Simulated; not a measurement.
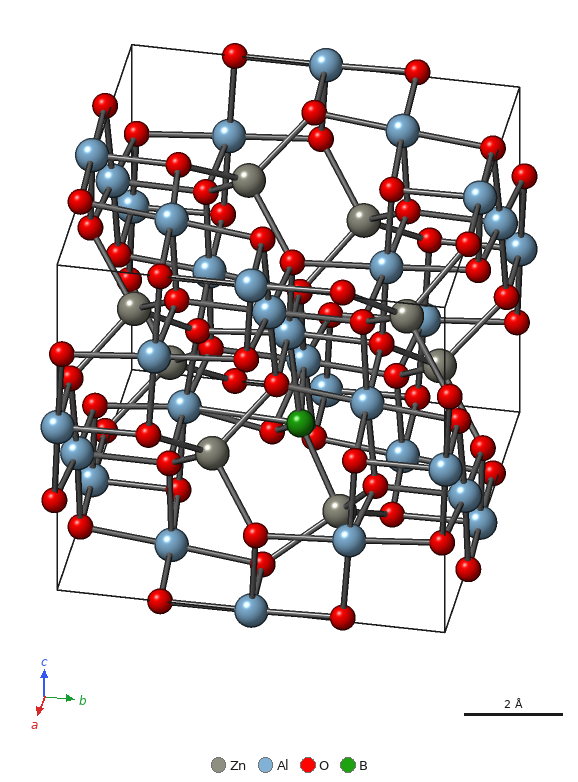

*The structure (ball-and-stick view of the cell of the calculation, seen at an oblique angle).*

## Zn$_{8}$Al$_{16}$O$_{32}$B: single-point calculation (part 1 of 2)

Zn$_{8}$Al$_{16}$O$_{32}$B (defect cell, 57 atoms in the cell), computed with DFT, HSE06, PAW, plane waves (unnamed code).

**The input**
```yaml
crystal:
  lattice:
    - [8.090807, 0.000000, 0.000000]
    - [0.000000, 8.090807, 0.000000]
    - [0.000000, 0.000000, 8.090807]
  atoms:
    - { symbol: Zn, position: [0.865723, 0.374410, 0.378933] }
    - { symbol: Zn, position: [0.374309, 0.865824, 0.378934] }
    - { symbol: Zn, position: [0.373174, 0.373271, 0.884042] }
    - { symbol: Zn, position: [0.121331, 0.121419, 0.119944] }
    - { symbol: Zn, position: [0.878526, 0.878623, 0.875045] }
    - { symbol: Zn, position: [0.663752, 0.663820, 0.101400], spin: 0.167 }
    - { symbol: Zn, position: [0.622614, 0.126182, 0.626094] }
    - { symbol: Zn, position: [0.126096, 0.622705, 0.626093] }
    - { symbol: Al, position: [0.499836, 0.994306, 0.998424] }
    - { symbol: Al, position: [0.746097, 0.246459, 0.999244] }
    - { symbol: Al, position: [0.754347, 0.004702, 0.255161] }
    - { symbol: Al, position: [0.994213, 0.499927, 0.998422] }
    - { symbol: Al, position: [0.246368, 0.746190, 0.999249] }
    - { symbol: Al, position: [0.001938, 0.002033, 0.503083] }
    - { symbol: Al, position: [0.501192, 0.501280, 0.519049], spin: 0.167 }
    - { symbol: Al, position: [0.247960, 0.248054, 0.502877] }
    - { symbol: Al, position: [0.229994, 0.488487, 0.247192], spin: 0.167 }
    - { symbol: Al, position: [0.488389, 0.230089, 0.247187], spin: 0.167 }
    - { symbol: Al, position: [0.752243, 0.752338, 0.505336] }
    - { symbol: Al, position: [0.250601, 0.999471, 0.751309] }
    - { symbol: Al, position: [0.752922, 0.500202, 0.753112] }
    - { symbol: Al, position: [0.004601, 0.754443, 0.255158] }
    - { symbol: Al, position: [0.999378, 0.250692, 0.751308] }
    - { symbol: Al, position: [0.500114, 0.753010, 0.753116] }
    - { symbol: O, position: [0.513201, 0.004170, 0.237760] }
    - { symbol: O, position: [0.727948, 0.236681, 0.236369] }
    - { symbol: O, position: [0.512833, 0.219206, 0.006336] }
    - { symbol: O, position: [0.738307, 0.009996, 0.018516] }
    - { symbol: O, position: [0.004070, 0.513299, 0.237759] }
    - { symbol: O, position: [0.236578, 0.728050, 0.236371] }
    - { symbol: O, position: [0.009902, 0.738402, 0.018513] }
    - { symbol: O, position: [0.219114, 0.512931, 0.006341] }
    - { symbol: O, position: [0.015527, 0.015619, 0.738272] }
    - { symbol: O, position: [0.236279, 0.236369, 0.737777] }
    - { symbol: O, position: [0.012227, 0.237723, 0.516598] }
    - { symbol: O, position: [0.237630, 0.012319, 0.516600] }
    - { symbol: O, position: [0.253018, 0.253112, 0.269749] }
    - { symbol: O, position: [0.448148, 0.448247, 0.172324], spin: 0.167 }
    - { symbol: O, position: [0.484241, 0.264009, 0.482066] }
    - { symbol: O, position: [0.263920, 0.484334, 0.482066] }
    - { symbol: O, position: [0.513450, 0.513542, 0.745223] }
    - { symbol: O, position: [0.737332, 0.737428, 0.743176] }
    - { symbol: O, position: [0.516814, 0.744163, 0.527076] }
    - { symbol: O, position: [0.744075, 0.516909, 0.527081] }
    - { symbol: O, position: [0.778341, 0.778439, 0.271834] }
    - { symbol: O, position: [0.991300, 0.991397, 0.269167] }
    - { symbol: O, position: [0.989890, 0.766208, 0.491160] }
    - { symbol: O, position: [0.766115, 0.989983, 0.491161] }
    - { symbol: O, position: [0.762677, 0.262876, 0.765082] }
    - { symbol: O, position: [0.986659, 0.485186, 0.764062] }
    - { symbol: O, position: [0.981654, 0.262236, 0.987108] }
    - { symbol: O, position: [0.764670, 0.484810, 0.982678] }
    - { symbol: O, position: [0.262787, 0.762767, 0.765087] }
    - { symbol: O, position: [0.485097, 0.986746, 0.764066] }
    - { symbol: O, position: [0.484725, 0.764755, 0.982688] }
    - { symbol: O, position: [0.262147, 0.981742, 0.987110] }
    - { symbol: B, position: [0.538811, 0.538870, 0.270870], spin: 0.167 }
  symmetry: { detect: false }
kpoints:
  mp_grid: { grid: [1, 1, 1], shift: [0.25, 0.25, 0.25] }
hamiltonian:
  xc: hse06
magnetization:
  spin_polarized: true
scf:
  occupations: { method: fermi_dirac, width: 0.01 }
output:
  forces: true
  eigenvalues: true
  populations: true
  eigenstates: { kpoints: [[0.25, 0.25, 0.25]], e_range: [-6.0, 6.0], localisation: true }
```

Machine: 8 threads of AMD EPYC, 14 GiB of memory available, shared host.

Launched with:
```bash
dft run in.yaml --threads 8 --pin off --max-ram 13300MiB --runs-dir r --events-out ev --progress --plain
```

**What the program printed**
```
Pseudopotentials: kind: paw
Functional definition: HSE06
  parameter a = 0.25
  parameter omega = 0.11/bohr
  exchange = pbe_x - a*pbe_x_sr(omega) + a*exact_x_sr(omega)
  correlation = pbe_c
Crystal: 57 atoms, lattice volume = 529.634 Å³
Basis set: ecut = 420 eV, 10395 PW (Γ), exchange–correlation on 120×120×120 points (8 copies of the dense FFT grid, shifted against one another)
Bands: 228, of which v1, the nominal top of the filled ones, is band 170 counted from 1 (169 counted from 0)
Symmetry: 1 space group operations
k-points: 1
Non-local potential: Zn, projectors of the file, l = 0: 2, l = 1: 2, l = 2: 3, l = 3: 1
Non-local potential: Al, projectors of the file, l = 0: 2, l = 1: 2, l = 2: 1
Non-local potential: O, projectors of the file, l = 0: 2, l = 1: 2, l = 2: 1
Non-local potential: B, projectors of the file, l = 0: 2, l = 1: 2, l = 2: 1
PAW form: soft (Blöchl's): semilocal exchange-correlation on the pseudo side does not see the compensation charge
PAW frozen core: Zn, regenerated for the run's functional, and the local potential with it (the file was generated under x = pbe(κ = 0.804, μ = 0.2195149727645171), c = pbe(β = 0.06672455060314922))
PAW frozen core: Al, regenerated for the run's functional, and the local potential with it (the file was generated under x = pbe(κ = 0.804, μ = 0.2195149727645171), c = pbe(β = 0.06672455060314922))
PAW frozen core: O, regenerated for the run's functional, and the local potential with it (the file was generated under x = pbe(κ = 0.804, μ = 0.2195149727645171), c = pbe(β = 0.06672455060314922))
PAW frozen core: B, regenerated for the run's functional, and the local potential with it (the file was generated under x = pbe(κ = 0.804, μ = 0.2195149727645171), c = pbe(β = 0.06672455060314922))
PAW one-centre angular grid: Zn, 590 points (default); XC on 64 Gauss nodes
PAW one-centre angular grid: Al, 110 points (default); XC on 64 Gauss nodes
PAW one-centre angular grid: O, 110 points (default); XC on 96 Gauss nodes
PAW one-centre angular grid: B, 110 points (default); XC on 64 Gauss nodes
Initial density: superposition of atomic densities (chi_scale 0.1, normalization cell, long waves kept (reshape's long-wave potential 0.31 eV rms))
Starting moments: Σ|m| = 1.002 μB on 6 of 57 sites
Initial wavefunctions: pseudopotential atomic-orbital guess
Functional: x = pbe(κ = 0.804, μ = 0.2195149727645171), c = pbe(β = 0.06672455060314922), warm-up for x = pbe(κ = 0.804, μ = 0.2195149727645171) + 0.25 (exact − pbe) at short range (hse, ω = 0.20786987370883472 Å⁻¹), c = pbe(β = 0.06672455060314922); HSE06 as pw.x's `hse` composes it (authors' and Libxc's form: `xc: wpbeh`)
iter 1 solved again at ethr=1.92e-2 eV; its pass at ethr=1.00e-1 eV (dr2=6.52e1 eV) is discarded
SCF iter   1: F=—  HF=-53547.357130 eV  |F-HF|=—  |Δ(HF+E_count)|=         —  Δρ=6.26e-2 (↑6.26e-2 ↓6.25e-2)  dr2=6.52e1  dr2_m=1.75e-1  M=1.000 μB ∫|m|=1.037 μB  β_m=0.30  ethr=1.92e-2  ⟨swp⟩=2.0  Hψ=2471  notcnv=0
preconditioner: auto → none  [insulator: Δε(μ)=0.186 eV  Ē_g=17.244 eV  σ=0.010 eV  W_gap=1.00  n_scr=146 (ndim 8)  ℏωp=29.7 eV  f_vac=0.000  D(μ)=0.02/eV (n_scr^D=0)]
SCF iter   2: F=—  HF=-53527.175744 eV  |F-HF|=—  |Δ(HF+E_count)|=    2.02e1  Δρ=2.84e-2 (↑2.84e-2 ↓2.82e-2)  dr2=1.16e1  dr2_m=7.94e-2  M=1.000 μB ∫|m|=1.043 μB  β_m=0.30  ethr=1.92e-2  ⟨swp⟩=3.5  Hψ=957  notcnv=0
SCF iter   3: F=—  HF=-53525.622897 eV  |F-HF|=—  |Δ(HF+E_count)|=    1.55e0  Δρ=1.25e-2 (↑1.25e-2 ↓1.22e-2)  dr2=1.24e0  dr2_m=3.86e-2  M=1.000 μB ∫|m|=1.038 μB  β_m=0.30  ethr=3.41e-3  ⟨swp⟩=6.0  Hψ=1415  notcnv=0
SCF iter   4: F=—  HF=-53525.430330 eV  |F-HF|=—  |Δ(HF+E_count)|=   1.93e-1  Δρ=6.93e-3 (↑6.78e-3 ↓6.93e-3)  dr2=4.72e-1  dr2_m=2.26e-2  M=1.000 μB ∫|m|=1.040 μB  β_m=0.30  ethr=3.65e-4  ⟨swp⟩=5.0  Hψ=1360  notcnv=0
iter 5 solved again at ethr=7.78e-6 eV; its pass at ethr=1.39e-4 eV (dr2=2.64e-2 eV) is discarded
SCF iter   5: F=—  HF=-53525.506979 eV  |F-HF|=—  |Δ(HF+E_count)|=   7.66e-2  Δρ=2.08e-3 (↑2.08e-3 ↓1.92e-3)  dr2=2.74e-2  dr2_m=1.17e-2  M=1.000 μB ∫|m|=1.042 μB  β_m=0.30  ethr=7.78e-6  ⟨swp⟩=8.0  Hψ=2226  notcnv=0  defer=2
SCF iter   6: F=—  HF=-53525.521515 eV  |F-HF|=—  |Δ(HF+E_count)|=   1.45e-2  Δρ=1.82e-3 (↑1.82e-3 ↓1.65e-3)  dr2=1.85e-2  dr2_m=6.52e-3  M=1.000 μB ∫|m|=1.045 μB  β_m=0.30  ethr=7.78e-6  ⟨swp⟩=5.0  Hψ=1428  notcnv=0
SCF iter   7: F=—  HF=-53525.530683 eV  |F-HF|=—  |Δ(HF+E_count)|=   9.17e-3  Δρ=9.73e-4 (↑9.73e-4 ↓8.69e-4)  dr2=9.37e-4  dr2_m=3.73e-3  M=1.000 μB ∫|m|=1.047 μB  β_m=0.30  ethr=5.45e-6  ⟨swp⟩=6.5  Hψ=1067  notcnv=0
Mixer restart at iter 7: flushing history
spin-set hold released at iteration 7 (site moments contracting): the magnetisation degrees of freedom join the quasi-Newton model from the next iteration; the mixer history was flushed
SCF iter   8: F=—  HF=-53525.533481 eV  |F-HF|=—  |Δ(HF+E_count)|=   2.80e-3  Δρ=7.15e-4 (↑7.15e-4 ↓6.70e-4)  dr2=4.13e-4  dr2_m=2.13e-3  M=1.000 μB ∫|m|=1.049 μB  β_m=0.61  ethr=2.76e-7  ⟨swp⟩=4.0  Hψ=1110  notcnv=0
SCF iter   9: F=—  HF=-53525.537341 eV  |F-HF|=—  |Δ(HF+E_count)|=   3.86e-3  Δρ=1.77e-4 (↑1.77e-4 ↓1.53e-4)  dr2=2.34e-4  dr2_m=8.24e-5  M=1.000 μB ∫|m|=1.057 μB  β_m=0.57  ethr=1.22e-7  ⟨swp⟩=5.0  Hψ=1343  notcnv=0
SCF iter  10: F=-53525.537403 eV  HF=-53525.537439 eV  |F-HF|=3.63e-5  |Δ(HF+E_count)|=   9.82e-5  Δρ=7.92e-5 (↑5.45e-5 ↓7.92e-5)  dr2=5.87e-5  dr2_m=1.01e-5  M=1.000 μB ∫|m|=1.059 μB  ethr=6.89e-8  ⟨swp⟩=4.5  Hψ=1086  notcnv=0
SCF 1 stopped early in 10 iterations: F = -53525.537403 eV  dr2 = 5.87e-5
  greatest PAW one-centre occupation: 0.989 electrons in one spin orbital (limit 2), on the Zn atom at site 2 (counted from 0), in its partial waves of l = 2
Initial density: handed on by an earlier stage of this run
Starting moments: Σ|m| = 1.002 μB on 6 of 57 sites; this step starts from the density that it was given
Initial wavefunctions: those handed on with the density
Functional: x = pbe(κ = 0.804, μ = 0.2195149727645171) + 0.25 (exact − pbe) at short range (hse, ω = 0.20786987370883472 Å⁻¹), c = pbe(β = 0.06672455060314922); HSE06 as pw.x's `hse` composes it (authors' and Libxc's form: `xc: wpbeh`)
Exchange kernel: α = 0.2500, screened, ω = 0.2079 Å⁻¹, Wigner–Seitz truncation, v(0) = 785.7326 eV·Å³, q-mesh 1×1×1, nearest image of the exchange supercell L = 8.09 Å, pair-density grid 40×40×40, without the augmentation charges, whose exchange is taken in its separable form (sized by the pseudopotential files, 54×54×54 at the most)
Frozen-core exchange: fock
SCF iter   1: F=—  HF=-53530.847115 eV  |F-HF|=—  |Δ(HF+E_count)|=         —  Δρ=8.55e-3 (↑8.36e-3 ↓8.55e-3)  dr2=7.63e-1  dr2_m=1.19e-3  M=1.000 μB ∫|m|=1.089 μB  β_m=0.30  ethr=1.73e-7  ⟨swp⟩=13.0  Hψ=2866  notcnv=0
preconditioner: auto → none  [insulator: Δε(μ)=2.253 eV  Ē_g=18.660 eV  σ=0.010 eV  W_gap=1.00  n_scr=146 (ndim 8)  ℏωp=29.7 eV  f_vac=0.000  D(μ)=0.00/eV (n_scr^D=0)]
SCF iter   2: F=—  HF=-53530.758123 eV  |F-HF|=—  |Δ(HF+E_count)|=   8.90e-2  Δρ=5.03e-3 (↑4.91e-3 ↓5.03e-3)  dr2=2.49e-1  dr2_m=9.24e-4  M=1.000 μB ∫|m|=1.090 μB  β_m=0.44  ethr=1.73e-7  ⟨swp⟩=6.0  Hψ=1910  notcnv=0  defer=6
SCF iter   3: F=—  HF=-53530.718646 eV  |F-HF|=—  |Δ(HF+E_count)|=   3.95e-2  Δρ=1.41e-3 (↑1.41e-3 ↓1.39e-3)  dr2=1.64e-2  dr2_m=2.14e-4  M=1.000 μB ∫|m|=1.093 μB  β_m=0.56  ethr=1.73e-7  ⟨swp⟩=5.0  Hψ=2080  notcnv=0
SCF iter   4: F=—  HF=-53530.709153 eV  |F-HF|=—  |Δ(HF+E_count)|=   9.49e-3  Δρ=1.05e-3 (↑1.02e-3 ↓1.05e-3)  dr2=1.26e-2  dr2_m=5.97e-5  M=1.000 μB ∫|m|=1.093 μB  β_m=0.53  ethr=1.73e-7  ⟨swp⟩=5.0  Hψ=1742  notcnv=0
SCF iter   5: F=—  HF=-53530.704890 eV  |F-HF|=—  |Δ(HF+E_count)|=   4.26e-3  Δρ=3.70e-4 (↑3.57e-4 ↓3.70e-4)  dr2=1.60e-3  dr2_m=9.44e-6  M=1.000 μB ∫|m|=1.094 μB  β_m=0.59  ethr=1.73e-7  ⟨swp⟩=4.0  Hψ=1477  notcnv=0
SCF iter   6: F=-53530.704188 eV  HF=-53530.704252 eV  |F-HF|=6.34e-5  |Δ(HF+E_count)|=   6.38e-4  Δρ=7.53e-5 (↑7.13e-5 ↓7.53e-5)  dr2=5.39e-5  dr2_m=1.45e-6  M=1.000 μB ∫|m|=1.095 μB  ethr=1.73e-7  ⟨swp⟩=4.0  Hψ=1180  notcnv=0
SCF 2 stopped early in 6 iterations: F = -53530.704188 eV  dr2 = 5.39e-5
  Residual-converged pass: ⟨swp⟩=4.0  Hψ=1149  notcnv=0  max |occ|·‖R‖ = 6.6e-6 eV (tolerance 6.7e-6 eV)  dr2=5.42e-5  dr2_m=1.46e-6  dr2_onsite=3.13e-5  max |Δocc| = 0.0e0
  greatest PAW one-centre occupation: 0.991 electrons in one spin orbital (limit 2), on the Zn atom at site 2 (counted from 0), in its partial waves of l = 2
hybrid outer 1: dexx = +1.625e-1 eV, tail = 5.02e-4 eV
SCF iter   1: F=—  HF=-53530.699138 eV  |F-HF|=—  |Δ(HF+E_count)|=         —  Δρ=3.96e-5 (↑3.96e-5 ↓3.96e-5)  dr2=1.98e-5  dr2_m=2.45e-7  M=1.000 μB ∫|m|=1.095 μB  β_m=0.30  ethr=7.40e-7  ⟨swp⟩=6.0  Hψ=1082  notcnv=0
preconditioner: auto → none  [insulator: Δε(μ)=2.405 eV  Ē_g=18.544 eV  σ=0.010 eV  W_gap=1.00  n_scr=146 (ndim 8)  ℏωp=29.7 eV  f_vac=0.000  D(μ)=0.00/eV (n_scr^D=0)]
SCF iter   2: F=—  HF=-53530.699156 eV  |F-HF|=—  |Δ(HF+E_count)|=   1.76e-5  Δρ=3.29e-5 (↑3.26e-5 ↓3.29e-5)  dr2=1.06e-5  dr2_m=1.62e-7  M=1.000 μB ∫|m|=1.095 μB  β_m=0.53  ethr=5.28e-9  ⟨swp⟩=4.5  Hψ=1328  notcnv=0
SCF iter   3: F=—  HF=-53530.699155 eV  |F-HF|=—  |Δ(HF+E_count)|=   4.35e-7  Δρ=7.39e-6 (↑7.39e-6 ↓7.15e-6)  dr2=7.25e-7  dr2_m=1.92e-8  M=1.000 μB ∫|m|=1.095 μB  β_m=0.56  ethr=3.13e-9  ⟨swp⟩=5.0  Hψ=1000  notcnv=0
SCF iter   4: F=—  HF=-53530.699155 eV  |F-HF|=—  |Δ(HF+E_count)|=   4.41e-7  Δρ=5.44e-6 (↑5.32e-6 ↓5.44e-6)  dr2=3.32e-7  dr2_m=8.97e-9  M=1.000 μB ∫|m|=1.095 μB  β_m=0.50  ethr=1.85e-10  ⟨swp⟩=5.0  Hψ=1456  notcnv=0
SCF iter   5: F=—  HF=-53530.699155 eV  |F-HF|=—  |Δ(HF+E_count)|=   8.26e-8  Δρ=3.05e-6 (↑2.99e-6 ↓3.05e-6)  dr2=9.72e-8  dr2_m=3.48e-9  M=1.000 μB ∫|m|=1.095 μB  β_m=0.59  ethr=9.61e-11  ⟨swp⟩=6.0  Hψ=875  notcnv=0
SCF iter   6: F=—  HF=-53530.699155 eV  |F-HF|=—  |Δ(HF+E_count)|=   1.32e-8  Δρ=5.13e-7 (↑4.93e-7 ↓5.13e-7)  dr2=1.27e-9  dr2_m=7.02e-10  M=1.000 μB ∫|m|=1.095 μB  β_m=0.65  ethr=2.85e-11  ⟨swp⟩=6.0  Hψ=1241  notcnv=0
SCF iter   7: F=—  HF=-53530.699155 eV  |F-HF|=—  |Δ(HF+E_count)|=  9.17e-10  Δρ=1.98e-7 (↑1.89e-7 ↓1.98e-7)  dr2=1.20e-10  dr2_m=1.41e-10  M=1.000 μB ∫|m|=1.095 μB  β_m=0.68  ethr=1.91e-12 (applied; sched 1.00e-12)  ⟨swp⟩=4.0  Hψ=805  notcnv=0
SCF iter   8: F=-53530.699155 eV  HF=-53530.699155 eV  |F-HF|=2.91e-11  |Δ(HF+E_count)|=  1.96e-10  Δρ=7.87e-8 (↑7.87e-8 ↓7.30e-8)  dr2=3.23e-11  dr2_m=1.86e-11  M=1.000 μB ∫|m|=1.095 μB  ethr=1.89e-12 (applied; sched 1.00e-12)  ⟨swp⟩=3.0  Hψ=797  notcnv=0
SCF 3 converged in 8 iterations: F = -53530.699155 eV  dr2 = 3.23e-11
  Residual-converged pass: ⟨swp⟩=3.0  Hψ=894  notcnv=0  max |occ|·‖R‖ = 2.5e-7 eV (tolerance 2.7e-7 eV)  dr2=4.50e-11  dr2_m=2.14e-11  dr2_onsite=1.83e-11  max |Δocc| = 0.0e0
  greatest PAW one-centre occupation: 0.990 electrons in one spin orbital (limit 2), on the Zn atom at site 2 (counted from 0), in its partial waves of l = 2
```

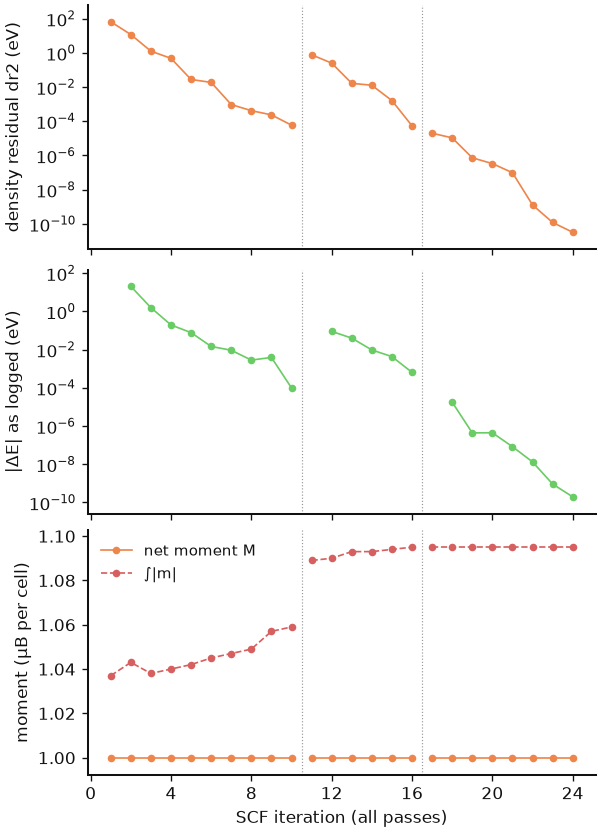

*Convergence of the self-consistent field: density residual dr2, size of the energy change and magnetic moment against the SCF iteration. The run starts with a semilocal functional; after that each stretch between dotted lines is one SCF of the hybrid functional between two exact rebuilds of the exchange operator by the outer loop. Early passes are stopped at a loose threshold.*

The passes take 10, 6 and 8 iterations. The net moment stays at 1.0 μB per cell.

The HSE06 single point behind this (57 atoms in its input) needed 69 s of wall time on 8 threads of AMD EPYC 9R45. The machine was shared with other jobs. The unnamed code was a development build.
